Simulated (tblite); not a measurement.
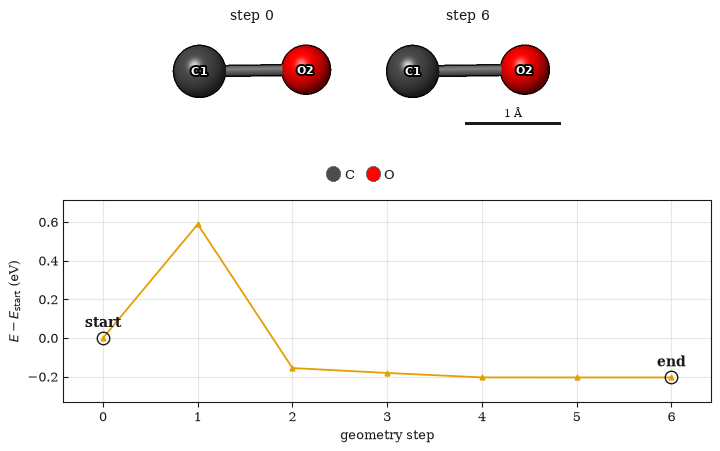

First and last geometry of a relaxation of CO (multiplicity 3), with the history of the run. The picture is a ball-and-stick view, seen face on.

These are results of GFN2-xTB geometry optimisation, gas phase (tblite), not measurements. 

What do the curves and the structures tell?

It converged. The largest moves after the best rigid fit, 0.030 Å, are those of C1 and O2. By element the largest moves are O 0.030 Å, C 0.030 Å. Among the contacts that change: C1–O2 1.132 → 1.192 Å. Over 6 geometry steps the energy falls by 0.204 eV. The run took 0.01 s on 1 thread of Arm Neoverse V1, with other jobs on the host.
